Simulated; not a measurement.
# CH2BOSb: geometry optimisation

Aim: relax CH2BOSb at this level.

Method: RKS r2SCAN-D4/def2-TZVP; program: unnamed code.

## Step 1: Where the work starts

SMILES `B#C[O][SbH2]`, 6 atoms, charge 0, spin multiplicity 1.

Atoms are counted from 1 here; the program's logs count them from 0.

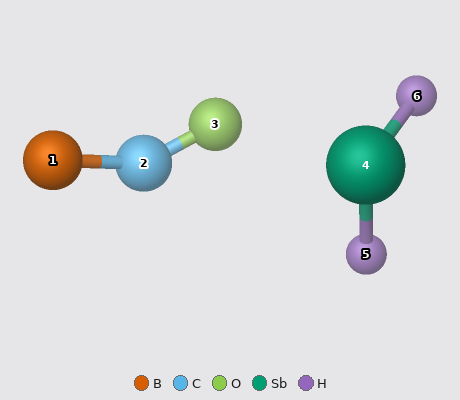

As it starts; boron orange, carbon blue, oxygen green, antimony teal, hydrogen purple; atoms are numbered from 1 in the order of the file.

Coordinates:

```xyz
6

B     1.94021   -2.15331    1.10826
C     0.73974   -1.47792    0.45110
O    -0.14684   -0.66357    0.59224
Sb   -0.15741    1.67020   -0.33261
H    -0.52225    0.90460   -1.84660
H    -1.85345    1.72001    0.02760
```

## Step 2: Relaxation

The input, input.yaml:

```yaml
crystal:
  periodic: [false, false, false]
  atoms:
    - { symbol: B, position_ang: [1.940212, -2.153308, 1.108258] }
    - { symbol: C, position_ang: [0.739737, -1.477922, 0.451105] }
    - { symbol: O, position_ang: [-0.146838, -0.663574, 0.592244] }
    - { symbol: Sb, position_ang: [-0.157413, 1.670199, -0.332613] }
    - { symbol: H, position_ang: [-0.522248, 0.904595, -1.846597] }
    - { symbol: H, position_ang: [-1.853451, 1.72001, 0.027603] }
basis:
  gaussian: { orbitals: def2-TZVP }
hamiltonian:
  xc: r2scan
  dispersion: d4
output:
  forces: true
relax:
  f_tol: 0.003
  max_steps: 120
```

Started as:

```sh
$ dft run input.yaml --threads 1 --pin off --max-ram 2560MiB --backend cpu --events-out ev --progress --plain --runs-dir out
```

Output:

```text
Warning: RAYON_NUM_THREADS=1 ignored (pool sized by the plan → 1); use --threads N
The last accepted step is kept in <dir> (removed where the run ends without a failure and the disk answers)
Engine: dft, x86_64-unknown-linux-gnu
Functional definition: r2SCAN
  parameter k0 = 0.174
  parameter k1 = 0.065
  parameter a1 = 4.9479
  exchange = r2scan_x(k0 = k0, k1 = k1, a1 = a1)
  correlation = r2scan_c
971 factors; their error is unknown
mean field evaluation 1: about -10317.0799 eV, gradient 5.7e1 eV
mean field evaluation 2: about -10212.7872 eV, gradient 1.8e2 eV
mean field evaluation 4: about -10321.4806 eV, gradient 3.9e1 eV
mean field evaluation 8: about -10325.9400 eV, gradient 1.1e0 eV
mean field evaluation 16: about -10325.9373 eV, gradient 7.5e-4 eV
mean field evaluation 32: about -10325.0606 eV, gradient 4.1e0 eV
mean field -10325.93733328 eV, -379.4711978262 hartree, gradient 2.0e-5 eV, S^2 0.000000; 4 other end points of the search recorded, 0 dependent functions left out
the calculation of the forces begins
reference -10325.93734758 eV, -379.4711983517 hartree; 22, 22 occupied and 133, 133 virtual orbitals, 971 factors
relax step   1: F+E_penalty+E_count = -10325.96985520 eV  Δ(F+E_penalty+E_count) = +0.000e0 eV  max|allowed force component| = 7.286e-1 eV/Å  Δτ_max = 0.0000 Å  (145 SCF iters, accepted)
these checks for a lower state are left out or cut short: starts, cluster_reference, orbital_swaps, neighbouring_geometries, increment
971 factors; their error is unknown
mean field -10325.94927301 eV, -379.4716366033 hartree, gradient 2.2e-5 eV, S^2 0.000000; 0 other end points of the search recorded, 0 dependent functions left out
the calculation of the forces begins
reference -10325.94928715 eV, -379.4716371230 hartree; 22, 22 occupied and 133, 133 virtual orbitals, 971 factors
relax step   2: F+E_penalty+E_count = -10325.98204726 eV  Δ(F+E_penalty+E_count) = -1.219e-2 eV  max|allowed force component| = 5.014e-1 eV/Å  Δτ_max = 0.1028 Å  (40 SCF iters, accepted)
these checks for a lower state are left out or cut short: starts, cluster_reference, orbital_swaps, neighbouring_geometries, increment
971 factors; their error is unknown
mean field evaluation 64: about -10325.9635 eV, gradient 7.9e-3 eV
mean field -10325.96349850 eV, -379.4721593804 hartree, gradient 1.9e-5 eV, S^2 0.000000; 0 other end points of the search recorded, 0 dependent functions left out
the calculation of the forces begins
reference -10325.96351262 eV, -379.4721598994 hartree; 22, 22 occupied and 133, 133 virtual orbitals, 971 factors
relax step   3: F+E_penalty+E_count = -10325.99618758 eV  Δ(F+E_penalty+E_count) = -1.414e-2 eV  max|allowed force component| = 2.849e-1 eV/Å  Δτ_max = 0.0671 Å  (42 SCF iters, accepted)
these checks for a lower state are left out or cut short: starts, cluster_reference, orbital_swaps, neighbouring_geometries, increment
971 factors; their error is unknown
mean field -10325.96727852 eV, -379.4722982936 hartree, gradient 8.3e-6 eV, S^2 0.000000; 0 other end points of the search recorded, 0 dependent functions left out
the calculation of the forces begins
reference -10325.96729263 eV, -379.4722988122 hartree; 22, 22 occupied and 133, 133 virtual orbitals, 971 factors
relax step   4: F+E_penalty+E_count = -10325.99999792 eV  Δ(F+E_penalty+E_count) = -3.810e-3 eV  max|allowed force component| = 2.658e-1 eV/Å  Δτ_max = 0.0168 Å  (39 SCF iters, accepted)
these checks for a lower state are left out or cut short: starts, cluster_reference, orbital_swaps, neighbouring_geometries, increment
971 factors; their error is unknown
mean field -10325.96931045 eV, -379.4723729657 hartree, gradient 2.7e-5 eV, S^2 0.000000; 0 other end points of the search recorded, 0 dependent functions left out
the calculation of the forces begins
reference -10325.96932454 eV, -379.4723734834 hartree; 22, 22 occupied and 133, 133 virtual orbitals, 971 factors
relax step   5: F+E_penalty+E_count = -10326.00207314 eV  Δ(F+E_penalty+E_count) = -2.075e-3 eV  max|allowed force component| = 2.825e-1 eV/Å  Δτ_max = 0.0121 Å  (40 SCF iters, accepted)
these checks for a lower state are left out or cut short: starts, cluster_reference, orbital_swaps, neighbouring_geometries, increment
971 factors; their error is unknown
mean field -10325.97111447 eV, -379.4724392623 hartree, gradient 7.4e-6 eV, S^2 0.000000; 0 other end points of the search recorded, 0 dependent functions left out
the calculation of the forces begins
reference -10325.97112854 eV, -379.4724397791 hartree; 22, 22 occupied and 133, 133 virtual orbitals, 971 factors
relax step   6: F+E_penalty+E_count = -10326.00392317 eV  Δ(F+E_penalty+E_count) = -1.850e-3 eV  max|allowed force component| = 1.991e-1 eV/Å  Δτ_max = 0.0161 Å  (41 SCF iters, accepted)
these checks for a lower state are left out or cut short: starts, cluster_reference, orbital_swaps, neighbouring_geometries, increment
971 factors; their error is unknown
mean field evaluation 96: about -10325.9720 eV, gradient 7.7e-6 eV
mean field -10325.97201640 eV, -379.4724724073 hartree, gradient 7.7e-6 eV, S^2 0.000000; 0 other end points of the search recorded, 0 dependent functions left out
the calculation of the forces begins
reference -10325.97203044 eV, -379.4724729235 hartree; 22, 22 occupied and 133, 133 virtual orbitals, 971 factors
relax step   7: F+E_penalty+E_count = -10326.00487114 eV  Δ(F+E_penalty+E_count) = -9.480e-4 eV  max|allowed force component| = 1.576e-1 eV/Å  Δτ_max = 0.0166 Å  (41 SCF iters, accepted)
these checks for a lower state are left out or cut short: starts, cluster_reference, orbital_swaps, neighbouring_geometries, increment
971 factors; their error is unknown
mean field -10325.97294539 eV, -379.4725065474 hartree, gradient 2.2e-5 eV, S^2 0.000000; 0 other end points of the search recorded, 0 dependent functions left out
the calculation of the forces begins
reference -10325.97295942 eV, -379.4725070630 hartree; 22, 22 occupied and 133, 133 virtual orbitals, 971 factors
relax step   8: F+E_penalty+E_count = -10326.00586030 eV  Δ(F+E_penalty+E_count) = -9.892e-4 eV  max|allowed force component| = 6.748e-2 eV/Å  Δτ_max = 0.0242 Å  (38 SCF iters, accepted)
these checks for a lower state are left out or cut short: starts, cluster_reference, orbital_swaps, neighbouring_geometries, increment
971 factors; their error is unknown
mean field -10325.97336398 eV, -379.4725219303 hartree, gradient 2.7e-5 eV, S^2 0.000000; 0 other end points of the search recorded, 0 dependent functions left out
the calculation of the forces begins
reference -10325.97337802 eV, -379.4725224460 hartree; 22, 22 occupied and 133, 133 virtual orbitals, 971 factors
relax step   9: F+E_penalty+E_count = -10326.00632891 eV  Δ(F+E_penalty+E_count) = -4.686e-4 eV  max|allowed force component| = 6.249e-2 eV/Å  Δτ_max = 0.0284 Å  (39 SCF iters, accepted)
these checks for a lower state are left out or cut short: starts, cluster_reference, orbital_swaps, neighbouring_geometries, increment
971 factors; their error is unknown
mean field -10325.97343010 eV, -379.4725243599 hartree, gradient 2.4e-5 eV, S^2 0.000000; 0 other end points of the search recorded, 0 dependent functions left out
the calculation of the forces begins
reference -10325.97344414 eV, -379.4725248759 hartree; 22, 22 occupied and 133, 133 virtual orbitals, 971 factors
relax step  10: F+E_penalty+E_count = -10326.00641787 eV  Δ(F+E_penalty+E_count) = -8.896e-5 eV  max|allowed force component| = 4.545e-2 eV/Å  Δτ_max = 0.0242 Å  (39 SCF iters, accepted)
these checks for a lower state are left out or cut short: starts, cluster_reference, orbital_swaps, neighbouring_geometries, increment
971 factors; their error is unknown
mean field -10325.97355154 eV, -379.4725288228 hartree, gradient 2.2e-5 eV, S^2 0.000000; 0 other end points of the search recorded, 0 dependent functions left out
the calculation of the forces begins
reference -10325.97356556 eV, -379.4725293382 hartree; 22, 22 occupied and 133, 133 virtual orbitals, 971 factors
relax step  11: F+E_penalty+E_count = -10326.00658326 eV  Δ(F+E_penalty+E_count) = -1.654e-4 eV  max|allowed force component| = 5.435e-2 eV/Å  Δτ_max = 0.0181 Å  (39 SCF iters, accepted)
these checks for a lower state are left out or cut short: starts, cluster_reference, orbital_swaps, neighbouring_geometries, increment
971 factors; their error is unknown
mean field evaluation 128: about -10325.9737 eV, gradient 1.1e-4 eV
mean field -10325.97367100 eV, -379.4725332130 hartree, gradient 2.5e-5 eV, S^2 0.000000; 0 other end points of the search recorded, 0 dependent functions left out
the calculation of the forces begins
reference -10325.97368503 eV, -379.4725337287 hartree; 22, 22 occupied and 133, 133 virtual orbitals, 971 factors
relax step  12: F+E_penalty+E_count = -10326.00669257 eV  Δ(F+E_penalty+E_count) = -1.093e-4 eV  max|allowed force component| = 3.456e-2 eV/Å  Δτ_max = 0.0073 Å  (40 SCF iters, accepted)
these checks for a lower state are left out or cut short: starts, cluster_reference, orbital_swaps, neighbouring_geometries, increment
971 factors; their error is unknown
mean field -10325.97380384 eV, -379.4725380946 hartree, gradient 2.6e-5 eV, S^2 0.000000; 0 other end points of the search recorded, 0 dependent functions left out
the calculation of the forces begins
reference -10325.97381787 eV, -379.4725386103 hartree; 22, 22 occupied and 133, 133 virtual orbitals, 971 factors
relax step  13: F+E_penalty+E_count = -10326.00681329 eV  Δ(F+E_penalty+E_count) = -1.207e-4 eV  max|allowed force component| = 2.064e-2 eV/Å  Δτ_max = 0.0088 Å  (40 SCF iters, accepted)
these checks for a lower state are left out or cut short: starts, cluster_reference, orbital_swaps, neighbouring_geometries, increment
971 factors; their error is unknown
mean field -10325.97384022 eV, -379.4725394318 hartree, gradient 8.2e-6 eV, S^2 0.000000; 0 other end points of the search recorded, 0 dependent functions left out
the calculation of the forces begins
reference -10325.97385426 eV, -379.4725399477 hartree; 22, 22 occupied and 133, 133 virtual orbitals, 971 factors
relax step  14: F+E_penalty+E_count = -10326.00684045 eV  Δ(F+E_penalty+E_count) = -2.716e-5 eV  max|allowed force component| = 3.457e-2 eV/Å  Δτ_max = 0.0153 Å  (41 SCF iters, accepted)
these checks for a lower state are left out or cut short: starts, cluster_reference, orbital_swaps, neighbouring_geometries, increment
971 factors; their error is unknown
mean field -10325.97391308 eV, -379.4725421092 hartree, gradient 2.6e-5 eV, S^2 0.000000; 0 other end points of the search recorded, 0 dependent functions left out
the calculation of the forces begins
reference -10325.97392711 eV, -379.4725426248 hartree; 22, 22 occupied and 133, 133 virtual orbitals, 971 factors
relax step  15: F+E_penalty+E_count = -10326.00693577 eV  Δ(F+E_penalty+E_count) = -9.532e-5 eV  max|allowed force component| = 1.110e-2 eV/Å  Δτ_max = 0.0089 Å  (40 SCF iters, accepted)
these checks for a lower state are left out or cut short: starts, cluster_reference, orbital_swaps, neighbouring_geometries, increment
971 factors; their error is unknown
mean field -10325.97395002 eV, -379.4725434665 hartree, gradient 2.5e-5 eV, S^2 0.000000; 0 other end points of the search recorded, 0 dependent functions left out
the calculation of the forces begins
reference -10325.97396404 eV, -379.4725439819 hartree; 22, 22 occupied and 133, 133 virtual orbitals, 971 factors
relax step  16: F+E_penalty+E_count = -10326.00698668 eV  Δ(F+E_penalty+E_count) = -5.092e-5 eV  max|allowed force component| = 1.270e-2 eV/Å  Δτ_max = 0.0139 Å  (39 SCF iters, accepted)
these checks for a lower state are left out or cut short: starts, cluster_reference, orbital_swaps, neighbouring_geometries, increment
971 factors; their error is unknown
mean field evaluation 160: about -10325.9788 eV, gradient 6.2e-1 eV
mean field -10325.97396966 eV, -379.4725441886 hartree, gradient 2.6e-5 eV, S^2 0.000000; 0 other end points of the search recorded, 0 dependent functions left out
the calculation of the forces begins
reference -10325.97398369 eV, -379.4725447039 hartree; 22, 22 occupied and 133, 133 virtual orbitals, 971 factors
relax step  17: F+E_penalty+E_count = -10326.00700708 eV  Δ(F+E_penalty+E_count) = -2.039e-5 eV  max|allowed force component| = 1.570e-2 eV/Å  Δτ_max = 0.0082 Å  (40 SCF iters, accepted)
these checks for a lower state are left out or cut short: starts, cluster_reference, orbital_swaps, neighbouring_geometries, increment
971 factors; their error is unknown
mean field -10325.97396856 eV, -379.4725441479 hartree, gradient 2.6e-5 eV, S^2 0.000000; 0 other end points of the search recorded, 0 dependent functions left out
the calculation of the forces begins
reference -10325.97398257 eV, -379.4725446630 hartree; 22, 22 occupied and 133, 133 virtual orbitals, 971 factors
relax step  18: F+E_penalty+E_count = -10326.00701304 eV  Δ(F+E_penalty+E_count) = -5.968e-6 eV  max|allowed force component| = 1.383e-2 eV/Å  Δτ_max = 0.0098 Å  (40 SCF iters, accepted)
these checks for a lower state are left out or cut short: starts, cluster_reference, orbital_swaps, neighbouring_geometries, increment
971 factors; their error is unknown
mean field -10325.97397487 eV, -379.4725443800 hartree, gradient 2.6e-5 eV, S^2 0.000000; 0 other end points of the search recorded, 0 dependent functions left out
the calculation of the forces begins
reference -10325.97398889 eV, -379.4725448951 hartree; 22, 22 occupied and 133, 133 virtual orbitals, 971 factors
relax step  19: F+E_penalty+E_count = -10326.00701922 eV  Δ(F+E_penalty+E_count) = -6.180e-6 eV  max|allowed force component| = 8.526e-3 eV/Å  Δτ_max = 0.0013 Å  (42 SCF iters, accepted)
these checks for a lower state are left out or cut short: starts, cluster_reference, orbital_swaps, neighbouring_geometries, increment
971 factors; their error is unknown
mean field -10325.97396685 eV, -379.4725440852 hartree, gradient 2.6e-5 eV, S^2 0.000000; 0 other end points of the search recorded, 0 dependent functions left out
the calculation of the forces begins
reference -10325.97398087 eV, -379.4725446002 hartree; 22, 22 occupied and 133, 133 virtual orbitals, 971 factors
relax step  20: F+E_penalty+E_count = -10326.00702234 eV  Δ(F+E_penalty+E_count) = -3.117e-6 eV  max|allowed force component| = 1.432e-2 eV/Å  Δτ_max = 0.0026 Å  (41 SCF iters, accepted)
these checks for a lower state are left out or cut short: starts, cluster_reference, orbital_swaps, neighbouring_geometries, increment
971 factors; their error is unknown
mean field evaluation 192: about -10325.9740 eV, gradient 4.7e-3 eV
mean field -10325.97396925 eV, -379.4725441734 hartree, gradient 2.6e-5 eV, S^2 0.000000; 0 other end points of the search recorded, 0 dependent functions left out
the calculation of the forces begins
reference -10325.97398326 eV, -379.4725446884 hartree; 22, 22 occupied and 133, 133 virtual orbitals, 971 factors
relax step  21: F+E_penalty+E_count = -10326.00702524 eV  Δ(F+E_penalty+E_count) = -2.903e-6 eV  max|allowed force component| = 4.704e-3 eV/Å  Δτ_max = 0.0011 Å  (41 SCF iters, accepted)
these checks for a lower state are left out or cut short: starts, cluster_reference, orbital_swaps, neighbouring_geometries, increment
971 factors; their error is unknown
mean field -10325.97397073 eV, -379.4725442277 hartree, gradient 2.6e-5 eV, S^2 0.000000; 0 other end points of the search recorded, 0 dependent functions left out
the calculation of the forces begins
reference -10325.97398474 eV, -379.4725447427 hartree; 22, 22 occupied and 133, 133 virtual orbitals, 971 factors
relax step  22: F+E_penalty+E_count = -10326.00702646 eV  Δ(F+E_penalty+E_count) = -1.220e-6 eV  max|allowed force component| = 2.141e-3 eV/Å  Δτ_max = 0.0008 Å  (41 SCF iters, accepted)
971 factors; their error is unknown
mean field evaluation 224: about -10325.9740 eV, gradient 7.0e-3 eV
mean field -10325.97397073 eV, -379.4725442277 hartree, gradient 2.6e-5 eV, S^2 0.000000; 5 other end points of the search recorded, 0 dependent functions left out
the calculation of the forces begins
reference -10325.97398474 eV, -379.4725447427 hartree; 22, 22 occupied and 133, 133 virtual orbitals, 971 factors
Total energy: -10326.00704048 eV, -379.4737595186 hartree
Atom 0 at     1.896154    -2.097414     0.891314 Å, force    -0.000108     0.000097    -0.000147 eV/Å
Atom 1 at     0.646476    -1.392104     0.461212 Å, force     0.001672    -0.002141    -0.000210 eV/Å
Atom 2 at    -0.158983    -0.520433     0.718333 Å, force    -0.001210     0.001547     0.000312 eV/Å
Atom 3 at    -0.156762     1.590951    -0.272970 Å, force     0.000178     0.000466     0.000349 eV/Å
Atom 4 at    -0.378675     0.782769    -1.760491 Å, force    -0.000572     0.000003     0.000491 eV/Å
Atom 5 at    -1.848211     1.636230    -0.037399 Å, force     0.000041     0.000028    -0.000794 eV/Å
Dipole moment:    -0.438480     0.636239    -0.379873 e Å
```

Run time: 7.8 min. Hardware: 1 thread of AMD EPYC (Zen 3), shared host; peak memory 0.31 GiB.

Energy and force along the way:

| step | energy from step 1 (eV) | largest force component (eV/Å) |
| --- | --- | --- |
| 1 | 0.0000 | 0.7286 |
| 2 | -0.0122 | 0.5014 |
| 3 | -0.0263 | 0.2849 |
| 4 | -0.0301 | 0.2658 |
| 5 | -0.0322 | 0.2825 |
| 6 | -0.0341 | 0.1991 |
| 7 | -0.0350 | 0.1576 |
| 8 | -0.0360 | 0.0675 |
| 9 | -0.0365 | 0.0625 |
| 10 | -0.0366 | 0.0455 |
| 11 | -0.0367 | 0.0543 |
| 12 | -0.0368 | 0.0346 |
| 13 | -0.0370 | 0.0206 |
| 14 | -0.0370 | 0.0346 |
| 15 | -0.0371 | 0.0111 |
| 16 | -0.0371 | 0.0127 |
| 17 | -0.0372 | 0.0157 |
| 18 | -0.0372 | 0.0138 |
| 19 | -0.0372 | 0.0085 |
| 20 | -0.0372 | 0.0143 |
| 21 | -0.0372 | 0.0047 |
| 22 | -0.0372 | 0.0021 |

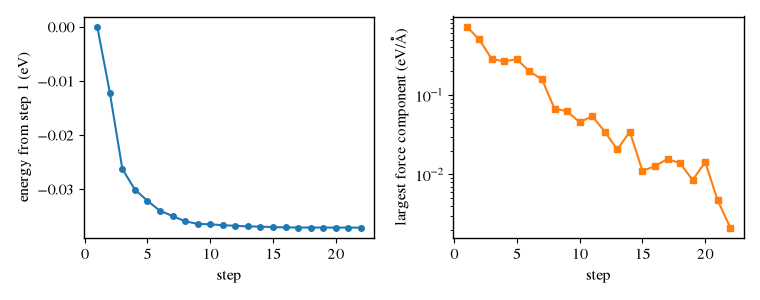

Energy and largest force along the relaxation.

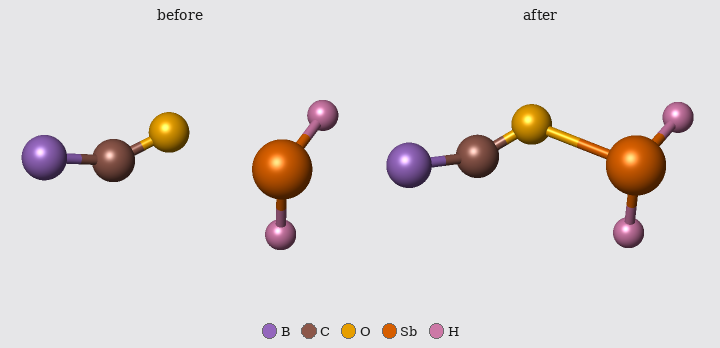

Before and after, at one scale.

Bond lengths before and after, largest changes first:

| bond | before (Å) | after (Å) | change (Å) |
| --- | --- | --- | --- |
| O3–Sb4 | 2.510 | 2.333 | -0.178 |
| B1–C2 | 1.526 | 1.498 | -0.028 |
| Sb4–H5 | 1.735 | 1.707 | -0.028 |
| Sb4–H6 | 1.735 | 1.708 | -0.026 |
| C2–O3 | 1.212 | 1.214 | +0.002 |

## Step 3: What came out

```
             quantity      value
        energy gained  0.0372 eV
root mean square move    0.168 Å
        dipole moment     4.14 D
```

**Reading.** Bond lengths: B1–C2 1.498 Å, C2–O3 1.214 Å, O3–Sb4 2.333 Å, Sb4–H5 1.707 Å, Sb4–H6 1.708 Å. Angles: B1–C2–O3 146.1°, C2–O3–Sb4 124.0°, O3–Sb4–H5 86.7°, O3–Sb4–H6 88.0°, H5–Sb4–H6 90.2°. No frequencies were computed here.
